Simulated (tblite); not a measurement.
Energy and gradient calculation, with input and output: CH7PSi (charge +1)

System: CH7PSi, charge +1, multiplicity 2.
Method: GFN2-xTB, R-SCC (tblite 0.8.0).

The geometry is that of the parent species in another charge or spin state. The geometry comes from this level: GFN2-xTB.

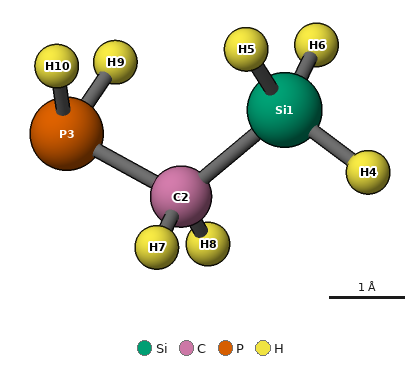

The structure as given in the input (ball-and-stick view, seen at an oblique angle; atoms are numbered from 1 in the order of the input).

**Summary**

| quantity | value |
| --- | --- |
| outcome | converged |
| total energy | −9.447557 hartree |
| basis functions | 29 |
| largest force | 2.420 eV/Å |
| hardware | 1 thread of Intel Xeon @ 2.70GHz, 189 GiB of memory available, shared host |
| peak memory | 0.067 GiB |

**Remarks**

The record of the run, not the program, notes: no spin polarisation.

**The input (script.py)**
```python
# GFN2-xTB energy and gradient
import json
import numpy as np
from tblite.interface import Calculator

symbols = ["Si", "C", "P", "H", "H", "H", "H", "H", "H", "H"]
numbers = np.array([14, 6, 15, 1, 1, 1, 1, 1, 1, 1])
positions = np.array([
    [-0.973300, 0.532370, -0.615490],
    [0.169020, -0.882870, -0.041230],
    [1.561360, -0.388620, 1.074810],
    [-2.002660, -0.042360, -1.482670],
    [-0.179480, 1.519440, -1.350480],
    [-1.585710, 1.158620, 0.558180],
    [0.624190, -1.387210, -0.897460],
    [-0.398920, -1.648060, 0.494150],
    [0.806820, 0.420230, 1.926980],
    [1.978690, 0.718460, 0.333210],
]) / 0.529177210903

xtb = Calculator("GFN2-xTB", numbers, positions, charge=1, uhf=1)
xtb.set("verbosity", 0)
xtb.set("accuracy", 0.1)
result = xtb.singlepoint()

print(f"Total energy: {result.get('energy') * 2625.4996:.8f} kJ/mol")
eps = np.atleast_2d(result.get("orbital-energies")) * 27.211386
occ = np.atleast_2d(result.get("orbital-occupations"))
filled = occ.sum(axis=0) if eps.shape[0] == 1 else occ[0]
homo = np.nonzero(filled > 0.5)[0].max()
print(f"HOMO {eps[0, homo]:.4f} eV")
if homo + 1 < eps.shape[1]:
    print(f"LUMO {eps[0, homo + 1]:.4f} eV, gap {eps[0, homo + 1] - eps[0, homo]:.4f} eV")
mu = result.get("dipole") * 2.541746
print(f"dipole: {np.linalg.norm(mu):.4f} D, components " + " ".join(f"{c:.4f}" for c in mu))
q = result.get("charges")
g = result.get("gradient")
print("atom     charge      dE/dx        dE/dy        dE/dz   (Eh/bohr)")
for i, s in enumerate(symbols):
    print(f"{s:<2}{i + 1:<3} {q[i]:9.4f} {g[i, 0]:12.7f} {g[i, 1]:12.7f} {g[i, 2]:12.7f}")
print(f"gradient norm {np.linalg.norm(g):.6f} Eh/bohr")
out = {k: np.asarray(result.get(k)).tolist() for k in ("energy", "gradient", "charges", "dipole", "orbital-energies", "orbital-occupations")}
out.update(symbols=symbols, positions=(positions * 0.529177210903).tolist())
json.dump(out, open("results.json", "w"))
```

Launched with:
```bash
python script.py
```

**Log**
```
Total energy: -24804.55651152 kJ/mol
HOMO -16.1248 eV
LUMO -10.7908 eV, gap 5.3341 eV
dipole: 1.5299 D, components 1.2314 -0.3452 0.8397
atom     charge      dE/dx        dE/dy        dE/dz   (Eh/bohr)
Si1      0.5080    0.0165401   -0.0271158    0.0070560
C 2     -0.1860   -0.0310196    0.0310466   -0.0169849
P 3      0.3094    0.0292421   -0.0224727    0.0172767
H 4      0.0215   -0.0018718    0.0067321   -0.0001030
H 5     -0.0306   -0.0029763    0.0021359   -0.0013544
H 6     -0.0305   -0.0025840    0.0022473   -0.0018997
H 7      0.1077    0.0045055   -0.0013688    0.0039476
H 8      0.1077    0.0053227   -0.0011619    0.0028136
H 9      0.0964   -0.0034208    0.0062917   -0.0124012
H 10     0.0965   -0.0137379    0.0036656    0.0016494
gradient norm 0.074139 Eh/bohr
```

Run time: the tblite run behind this (10 atoms in its input) took 0.16 s of wall time on one thread of Intel Xeon at 2.7 GHz. The machine was shared with other jobs, which can slow a run.
